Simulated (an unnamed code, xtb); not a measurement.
# Ligand exchange: SiH2(SiH3)Br + C2H4O2 → SiH2(OH)(SiH3) + C2H3BrO

Species: SiH2(SiH3)Br, singlet; C2H4O2 `CC(=O)O`, singlet; SiH2(OH)(SiH3) (disilanol), singlet; C2H3BrO (acetyl bromide) `CC(=O)Br`, singlet. The partners trade Br for OH: Si–Br and C–OH bonds give way to Si–OH and C–Br.

Shapes, held fixed at every level: PBE0-D4/def2-TZVP. Flexible molecules stand in one conformer, not always the lowest. Programs: unnamed code, xtb 6.7.1. The zero-point and thermal change to 298 K, harmonic and unscaled (PBE0-D4/def2-TZVP), is -5.2 kJ/mol.

```json
{"level": "GFN2-xTB", "kind": "semi-empirical", "ΔH(298 K) (kJ/mol)": "+42.4", "less CCSD(T)/def2-TZVPP": "-3.7"}
{"level": "HF/def2-SVP", "kind": "Hartree–Fock", "ΔH(298 K) (kJ/mol)": "+96.8", "less CCSD(T)/def2-TZVPP": "+50.7"}
{"level": "PBE-D4/def2-TZVPP", "kind": "GGA", "ΔH(298 K) (kJ/mol)": "+44.0", "less CCSD(T)/def2-TZVPP": "-2.1"}
{"level": "r2SCAN-D4/def2-TZVPP", "kind": "meta-GGA", "ΔH(298 K) (kJ/mol)": "+44.5", "less CCSD(T)/def2-TZVPP": "-1.6"}
{"level": "wB97X-V/def2-TZVPP", "kind": "range-separated hybrid", "ΔH(298 K) (kJ/mol)": "+56.6", "less CCSD(T)/def2-TZVPP": "+10.5"}
{"level": "MP2/def2-SVP", "kind": "perturbation theory", "ΔH(298 K) (kJ/mol)": "+72.1", "less CCSD(T)/def2-TZVPP": "+26.0"}
{"level": "CCSD(T)/def2-SVP", "kind": "coupled cluster or CI", "ΔH(298 K) (kJ/mol)": "+75.1", "less CCSD(T)/def2-TZVPP": "+29.0"}
{"level": "CCSD/def2-TZVPP", "kind": "coupled cluster or CI", "ΔH(298 K) (kJ/mol)": "+50.5", "less CCSD(T)/def2-TZVPP": "+4.4"}
{"level": "CCSD(T)/def2-TZVPP", "kind": "coupled cluster or CI", "ΔH(298 K) (kJ/mol)": "+46.1", "less CCSD(T)/def2-TZVPP": "0.0"}
```

The highest level, CCSD(T)/def2-TZVPP, gives ΔH(298 K) = +46.1 kJ/mol; the levels span +42.4 to +96.8. The column of differences is taken from that level and isn't an error. No measured value is set beside it here. Relativity is left out for Br. Outer-core shells of Br are correlated, in sets that cover them unevenly.

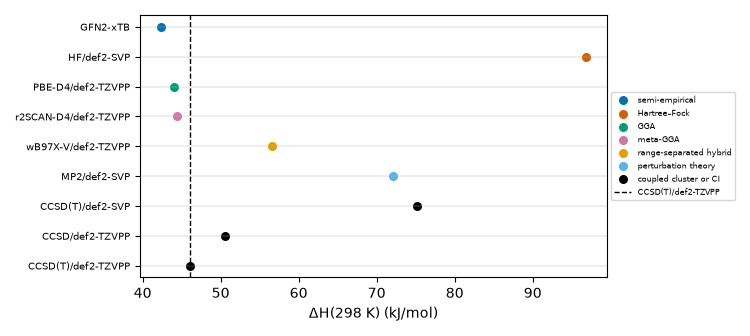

The values of the table, level by level.

Run times: 33 timed runs behind this, on 1 to 4 threads of various AMD EPYC and Intel Xeon processors (where recorded), plus one NVIDIA H100 GPU for one of the runs. Of these: PBE0-D4/def2-TZVP vibrational analysis in the unnamed code (4 runs, 7 to 9 atoms), 43 s to 2.9 min each on 2 to 4 threads. Each time covers all that its run computed. Some hosts and some GPUs were shared, and the unnamed code was a development build.
